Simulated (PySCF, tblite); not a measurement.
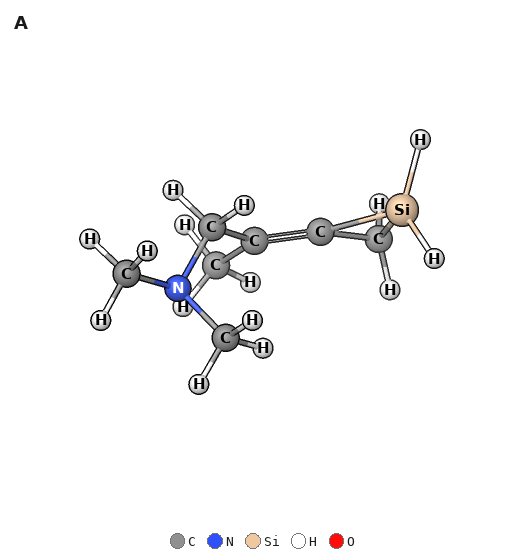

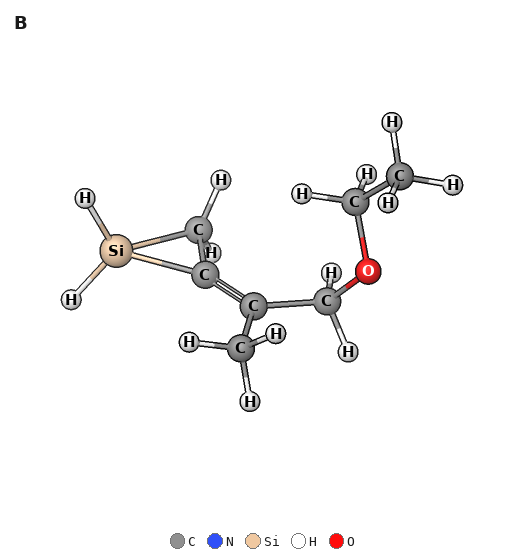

Two related species, optimised with GFN2-xTB; properties computed with PySCF 2.14.0. Both: charge 0, singlet.

> Identify both.

A is C7H15NSi (C/C(CN(C)C)=C1\C[SiH2]1), B is C7H14OSi (CCOC/C(C)=C1\C[SiH2]1).

Compare them. With PBE0/pcSseg-1: dipole moment (D), HOMO–LUMO gap (eV), HOMO energy (Kohn–Sham orbital) (eV), shielding of Si (ppm), Hirshfeld charge of Si (e), IAO charge of Si (e). With GFN2-xTB: mean Si–C length (Å), mean Si–H length (Å).

```json
{"quantity": "dipole moment (D)", "A": "0.50", "B": "1.08"}
{"quantity": "HOMO–LUMO gap (eV)", "A": "6.02", "B": "6.58"}
{"quantity": "HOMO energy (Kohn–Sham orbital) (eV)", "A": "−6.16", "B": "−6.90"}
{"quantity": "shielding of Si (ppm)", "A": "495.0", "B": "497.8"}
{"quantity": "Hirshfeld charge of Si (e)", "A": "0.30", "B": "0.30"}
{"quantity": "IAO charge of Si (e)", "A": "0.63", "B": "0.63"}
{"quantity": "mean Si–C length (Å)", "A": "1.875", "B": "1.876"}
{"quantity": "mean Si–H length (Å)", "A": "1.454", "B": "1.453"}
```

Each is one conformer, and GFN2-xTB frequency runs at these geometries show minima.

The geometry is semi-empirical. Around Si such bond lengths and angles can be off by a tenth of an ångström or more and by several degrees, and values that hang on the shape move with them.

Wall times with 23 to 24 atoms in the input: PBE0/pcSseg-1 NMR shielding in PySCF (2 runs), 86 to 93 s each. They ran on one thread of Arm Neoverse N1. The times give a sense of scale. The hosts were shared with other jobs.
